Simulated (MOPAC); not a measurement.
**CH5FSn: geometry relaxation (part 1 of 2)**

- system: CH5FSn, SMILES [CH3][SnH2][F]
- method: PM3, closed shell (MOPAC 23.2.5)

The atoms were displaced at random from an optimised geometry.

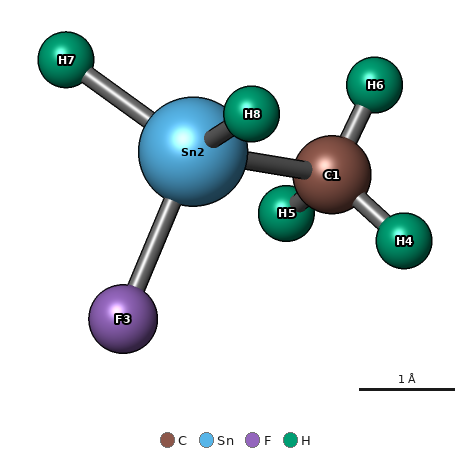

**Figure 1.** The structure as given in the input (ball-and-stick view, seen at a tilt; atoms are numbered from 1 in the order of the input). Sticks mark near contacts.

Key numbers:

- outcome: converged
- total energy: −26.359337 hartree
- dispersion energy: 0.000000 hartree
- heat of formation: −37.25 kcal/mol
- basis functions: 17
- largest force: 0.000 eV/Å
- HOMO: −11.79 eV
- LUMO: −0.79 eV
- dipole moment: 2.55 D
- hardware: 1 thread of Arm Neoverse N1, 90 GiB of memory available, shared host
- peak memory: 0.072 GiB

Notes on the run: HEAT OF FORMATION IS ESSENTIALLY STATIONARY. MOPAC's energies along a path are heats of formation.

Input file (mol.mop):
```
PM3 CYCLES=300 BONDS GNORM=0.01 EF DISP PRECISE AUX(PRECISION=6) THREADS=1
CH5FSn
[CH3][SnH2][F]
C     -0.887360 1     0.714286 1    -0.199198 1
Sn     0.791752 1    -0.503795 1     0.247242 1
F      0.719745 1    -1.911906 1    -1.062010 1
H     -0.793045 1     1.110989 1    -1.201248 1
H     -1.802428 1     0.103235 1    -0.147020 1
H     -0.963489 1     1.516940 1     0.507417 1
H      0.725956 1    -1.312805 1     1.747288 1
H      2.296141 1     0.227596 1    -0.018704 1
```

Run as:
```bash
mopac mol.mop
```

The program's output:
```
MOPAC v23.2.5
PM3 CALCULATION RESULTS

 *  PM3        - The PM3 Hamiltonian to be used
 *  PRECISE    - TIGHTER CRITERIA TO BE USED
 *  EF         - USE EF ROUTINE FOR MINIMUM SEARCH
 *  THREADS=1  - MULTI-THREADING NOT USED
 *  CYCLES=    - DO A MAXIMUM OF 300 STEPS
 *  GNORM      - EXIT WHEN GRADIENT NORM DROPS BELOW 0.010
 *  AUX        - OUTPUT AUXILIARY INFORMATION
 *  DISP       - PRINT DISPERSION AND HYDROGEN BOND ENERGIES
 *  BONDS      - FINAL BOND-ORDER MATRIX TO BE PRINTED
PM3 CYCLES=300 BONDS GNORM=0.01 EF DISP PRECISE AUX(PRECISION=6) THREADS=1
 CH5FSn
 [CH3][SnH2][F]
   ATOM   CHEMICAL          X               Y               Z
  NUMBER   SYMBOL      (ANGSTROMS)     (ANGSTROMS)     (ANGSTROMS)

     1       C         -0.88736000  *   0.71428600  *  -0.19919800  *
     2      Sn          0.79175200  *  -0.50379500  *   0.24724200  *
     3       F          0.71974500  *  -1.91190600  *  -1.06201000  *
     4       H         -0.79304500  *   1.11098900  *  -1.20124800  *
     5       H         -1.80242800  *   0.10323500  *  -0.14702000  *
     6       H         -0.96348900  *   1.51694000  *   0.50741700  *
     7       H          0.72595600  *  -1.31280500  *   1.74728800  *
     8       H          2.29614100  *   0.22759600  *  -0.01870400  *

          CARTESIAN COORDINATES

    NO.       ATOM           X           Y           Z

     1         C         -0.8874      0.7143     -0.1992
     2        Sn          0.7918     -0.5038      0.2472
     3         F          0.7197     -1.9119     -1.0620
     4         H         -0.7930      1.1110     -1.2012
     5         H         -1.8024      0.1032     -0.1470
     6         H         -0.9635      1.5169      0.5074
     7         H          0.7260     -1.3128      1.7473
     8         H          2.2961      0.2276     -0.0187

           Empirical Formula: C H5 Sn F  =     8 atoms

      MOLECULAR POINT GROUP   :   Cs

      RHF CALCULATION, NO. OF DOUBLY OCCUPIED LEVELS = 10

          Geometry optimization using EF

          DIAGONAL MATRIX USED AS START HESSIAN
```

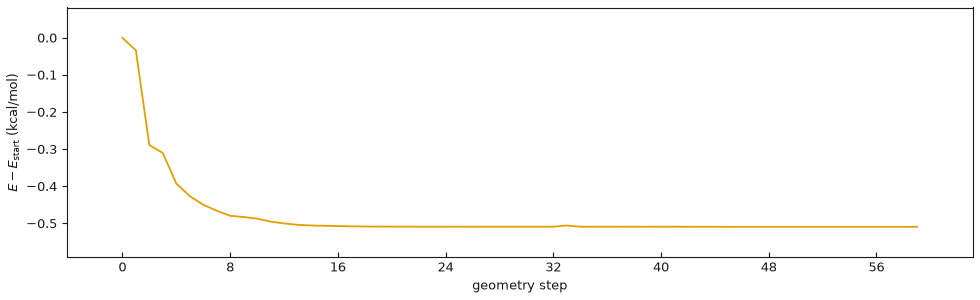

**Figure 2.** Progress of the relaxation, step by step (steps are counted from 0).

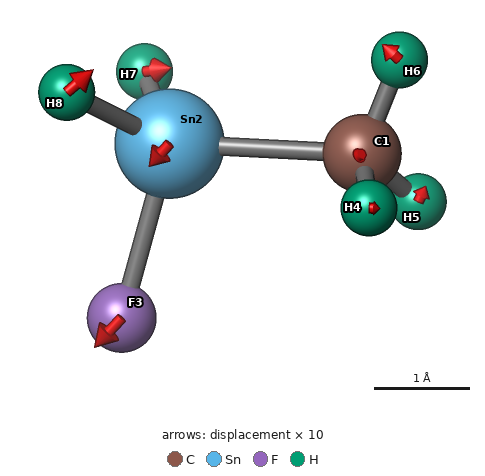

**Figure 3.** The starting structure with the displacements as red arrows, magnified 10 times (ball-and-stick view, seen at a tilt). The two geometries are laid on each other by the best rigid fit. Over 59 geometry steps the energy falls by 0.51 kcal/mol. Largest force component: 0.76 eV/Å at the start, 0.00025 eV/Å at the end. The largest move after the best rigid fit is that of F3, 0.045 Å. Largest moves by element: F 0.045 Å, H 0.038 Å, Sn 0.035 Å, C 0.014 Å. Distances before and after: C1–H6 1.072 → 1.091 Å, Sn2–H7 1.706 → 1.688 Å, C1–Sn2 2.122 → 2.134 Å, C1–H5 1.102 → 1.091 Å. Among the angles that change: C1–Sn2–H7 115.3° → 113.1°. (Atoms are counted from 1 in the order of the input.)

```
 CYCLE:     1 TIME:   0.000 TIME LEFT:  2.00D  GRAD.:    31.478 HEAT: -36.74063
 CYCLE:     2 TIME:   0.008 TIME LEFT:  2.00D  GRAD.:    31.783 HEAT: -36.77456
 CYCLE:     3 TIME:   0.000 TIME LEFT:  2.00D  GRAD.:    16.541 HEAT: -37.02985
 CYCLE:     4 TIME:   0.000 TIME LEFT:  2.00D  GRAD.:    16.674 HEAT: -37.05087
 CYCLE:     5 TIME:   0.008 TIME LEFT:  2.00D  GRAD.:     8.405 HEAT: -37.13327
 CYCLE:     6 TIME:   0.000 TIME LEFT:  2.00D  GRAD.:     6.025 HEAT: -37.16705
 CYCLE:     7 TIME:   0.000 TIME LEFT:  2.00D  GRAD.:     4.387 HEAT: -37.19036
 CYCLE:     8 TIME:   0.000 TIME LEFT:  2.00D  GRAD.:     5.895 HEAT: -37.20624
 CYCLE:     9 TIME:   0.000 TIME LEFT:  2.00D  GRAD.:     1.727 HEAT: -37.22025
 CYCLE:    10 TIME:   0.008 TIME LEFT:  2.00D  GRAD.:     1.703 HEAT: -37.22339
 CYCLE:    11 TIME:   0.000 TIME LEFT:  2.00D  GRAD.:     1.718 HEAT: -37.22779
 CYCLE:    12 TIME:   0.000 TIME LEFT:  2.00D  GRAD.:     1.743 HEAT: -37.23561
 CYCLE:    13 TIME:   0.000 TIME LEFT:  2.00D  GRAD.:     1.452 HEAT: -37.24066
 CYCLE:    14 TIME:   0.008 TIME LEFT:  2.00D  GRAD.:     1.102 HEAT: -37.24444
 CYCLE:    15 TIME:   0.000 TIME LEFT:  2.00D  GRAD.:     0.839 HEAT: -37.24625
 CYCLE:    16 TIME:   0.000 TIME LEFT:  2.00D  GRAD.:     0.622 HEAT: -37.24709
 CYCLE:    17 TIME:   0.000 TIME LEFT:  2.00D  GRAD.:     0.497 HEAT: -37.24784
 CYCLE:    18 TIME:   0.008 TIME LEFT:  2.00D  GRAD.:     0.485 HEAT: -37.24852
 CYCLE:    19 TIME:   0.000 TIME LEFT:  2.00D  GRAD.:     0.414 HEAT: -37.24900
 CYCLE:    20 TIME:   0.000 TIME LEFT:  2.00D  GRAD.:     0.299 HEAT: -37.24923
 CYCLE:    21 TIME:   0.000 TIME LEFT:  2.00D  GRAD.:     0.229 HEAT: -37.24936
 CYCLE:    22 TIME:   0.008 TIME LEFT:  2.00D  GRAD.:     0.183 HEAT: -37.24945
 CYCLE:    23 TIME:   0.000 TIME LEFT:  2.00D  GRAD.:     0.127 HEAT: -37.24949
 CYCLE:    24 TIME:   0.000 TIME LEFT:  2.00D  GRAD.:     0.093 HEAT: -37.24952
 CYCLE:    25 TIME:   0.000 TIME LEFT:  2.00D  GRAD.:     0.085 HEAT: -37.24953
 CYCLE:    26 TIME:   0.000 TIME LEFT:  2.00D  GRAD.:     0.074 HEAT: -37.24954
 CYCLE:    27 TIME:   0.008 TIME LEFT:  2.00D  GRAD.:     0.042 HEAT: -37.24955
 CYCLE:    28 TIME:   0.000 TIME LEFT:  2.00D  GRAD.:     0.025 HEAT: -37.24956
 CYCLE:    29 TIME:   0.000 TIME LEFT:  2.00D  GRAD.:     0.028 HEAT: -37.24956
 CYCLE:    30 TIME:   0.000 TIME LEFT:  2.00D  GRAD.:     0.041 HEAT: -37.24956
 CYCLE:    31 TIME:   0.000 TIME LEFT:  2.00D  GRAD.:     0.052 HEAT: -37.24956
 CYCLE:    32 TIME:   0.008 TIME LEFT:  2.00D  GRAD.:     0.047 HEAT: -37.24957
 CYCLE:    33 TIME:   0.000 TIME LEFT:  2.00D  GRAD.:     0.036 HEAT: -37.24957
 CYCLE:    34 TIME:   0.000 TIME LEFT:  2.00D  GRAD.:     2.113 HEAT: -37.24626
 CYCLE:    35 TIME:   0.008 TIME LEFT:  2.00D  GRAD.:     0.079 HEAT: -37.24959
 CYCLE:    36 TIME:   0.000 TIME LEFT:  2.00D  GRAD.:     0.135 HEAT: -37.24959
 CYCLE:    37 TIME:   0.000 TIME LEFT:  2.00D  GRAD.:     0.062 HEAT: -37.24960
 CYCLE:    38 TIME:   0.000 TIME LEFT:  2.00D  GRAD.:     0.036 HEAT: -37.24961
 CYCLE:    39 TIME:   0.000 TIME LEFT:  2.00D  GRAD.:     0.047 HEAT: -37.24963
 CYCLE:    40 TIME:   0.008 TIME LEFT:  2.00D  GRAD.:     0.063 HEAT: -37.24966
 CYCLE:    41 TIME:   0.000 TIME LEFT:  2.00D  GRAD.:     0.339 HEAT: -37.24954
 CYCLE:    42 TIME:   0.000 TIME LEFT:  2.00D  GRAD.:     0.486 HEAT: -37.24957
 CYCLE:    43 TIME:   0.008 TIME LEFT:  2.00D  GRAD.:     0.104 HEAT: -37.24985
 CYCLE:    44 TIME:   0.000 TIME LEFT:  2.00D  GRAD.:     0.106 HEAT: -37.24973
 CYCLE:    45 TIME:   0.000 TIME LEFT:  2.00D  GRAD.:     0.053 HEAT: -37.24985
 CYCLE:    46 TIME:   0.000 TIME LEFT:  2.00D  GRAD.:     0.042 HEAT: -37.24985
 CYCLE:    47 TIME:   0.000 TIME LEFT:  2.00D  GRAD.:     0.032 HEAT: -37.24986
 CYCLE:    48 TIME:   0.008 TIME LEFT:  2.00D  GRAD.:     0.031 HEAT: -37.24986
 CYCLE:    49 TIME:   0.000 TIME LEFT:  2.00D  GRAD.:     0.026 HEAT: -37.24986
 CYCLE:    50 TIME:   0.000 TIME LEFT:  2.00D  GRAD.:     0.019 HEAT: -37.24986
 CYCLE:    51 TIME:   0.000 TIME LEFT:  2.00D  GRAD.:     0.017 HEAT: -37.24986
 CYCLE:    52 TIME:   0.000 TIME LEFT:  2.00D  GRAD.:     0.022 HEAT: -37.24986
 CYCLE:    53 TIME:   0.008 TIME LEFT:  2.00D  GRAD.:     0.017 HEAT: -37.24986
 CYCLE:    54 TIME:   0.000 TIME LEFT:  2.00D  GRAD.:     0.017 HEAT: -37.24986
 CYCLE:    55 TIME:   0.000 TIME LEFT:  2.00D  GRAD.:     0.012 HEAT: -37.24986
 CYCLE:    56 TIME:   0.000 TIME LEFT:  2.00D  GRAD.:     0.010 HEAT: -37.24986
 CYCLE:    57 TIME:   0.000 TIME LEFT:  2.00D  GRAD.:     0.010 HEAT: -37.24986
 CYCLE:    58 TIME:   0.008 TIME LEFT:  2.00D  GRAD.:     0.010 HEAT: -37.24986
 CYCLE:    59 TIME:   0.000 TIME LEFT:  2.00D  GRAD.:     0.011 HEAT: -37.24986
 CYCLE:    60 TIME:   0.000 TIME LEFT:  2.00D  GRAD.:     0.013 HEAT: -37.24986

 HEAT OF FORMATION IS ESSENTIALLY STATIONARY

 -------------------------------------------------------------------------------
 PM3 CYCLES=300 BONDS GNORM=0.01 EF DISP PRECISE AUX(PRECISION=6) THREADS=1
 CH5FSn
 [CH3][SnH2][F]

     GEOMETRY OPTIMISED USING EIGENVECTOR FOLLOWING (EF).
     SCF FIELD WAS ACHIEVED

                              PM3 CALCULATION

          FINAL HEAT OF FORMATION =        -37.24986 KCAL/MOL =    -155.85343 KJ/MOL

          TOTAL ENERGY            =     -16540.73341 KCAL/MOL = ELECTRONIC ENERGY + CORE-CORE REPULSION
          ENERGY OF ATOMS         =      16503.48355 KCAL/MOL
                              SUM =        -37.24986 KCAL/MOL
          DISPERSION ENERGY       =          0.00000 KCAL/MOL
                              SUM =        -37.24986 KCAL/MOL = FINAL HEAT OF FORMATION

          TOTAL ENERGY            =       -717.27409 EV
          ELECTRONIC ENERGY       =      -1564.50537 EV
          CORE-CORE REPULSION     =        847.23128 EV
          COSMO AREA              =        109.27 SQUARE ANGSTROMS
          COSMO VOLUME            =         98.10 CUBIC ANGSTROMS

          GRADIENT NORM           =          0.01310          =       0.00463 PER ATOM
          IONIZATION POTENTIAL    =         11.784917 EV
          HOMO LUMO ENERGIES (EV) =        -11.785 -0.790
          NO. OF FILLED LEVELS    =         10
          MOLECULAR WEIGHT        =        154.7389         POINT GROUP:  Cs

          MOLECULAR DIMENSIONS (Angstroms)

            Atom       Atom       Distance
            H     6    F     3     4.17343
            H     4    H     7     3.81219
            H     8    H     5     3.66037

          SCF CALCULATIONS        =         64

          WALL-CLOCK TIME         =      0.125 SECONDS
          COMPUTATION TIME        =      0.122 SECONDS

   ATOM   CHEMICAL          X               Y               Z
  NUMBER   SYMBOL      (ANGSTROMS)     (ANGSTROMS)     (ANGSTROMS)

     1       C         -0.89286453  *   0.71808818  *  -0.19285015  *
     2      Sn          0.79542666  *  -0.51322258  *   0.24226155  *
     3       F          0.73157790  *  -1.93164319  *  -1.06934308  *
     4       H         -0.81105048  *   1.13199904  *  -1.19860124  *
     5       H         -1.81252012  *   0.13493630  *  -0.13133147  *
     6       H         -0.95088116  *   1.54068898  *   0.52117962  *
     7       H          0.69624438  *  -1.26362666  *   1.75133455  *
     8       H          2.26909438  *   0.27682829  *   0.00912195  *

                             CARTESIAN COORDINATES

   1    C       -0.892864527     0.718088176    -0.192850152
   2   Sn        0.795426661    -0.513222577     0.242261553
   3    F        0.731577897    -1.931643194    -1.069343079
   4    H       -0.811050482     1.131999038    -1.198601244
   5    H       -1.812520124     0.134936303    -0.131331471
   6    H       -0.950881161     1.540688978     0.521179621
   7    H        0.696244375    -1.263626658     1.751334546
   8    H        2.269094382     0.276828292     0.009121951

           Empirical Formula: C H5 Sn F  =     8 atoms

      MOLECULAR POINT GROUP   :   Cs

                  EIGENVALUES
 -29.34893 -19.97698 -16.89663 -15.88205 -15.55949 -14.66473 -14.40505 -13.81429
 -12.15702 -11.78492  -0.79006   0.32478   0.57878   0.72142   3.80883   3.92305
   3.93019

              NET ATOMIC CHARGES AND DIPOLE CONTRIBUTIONS
```
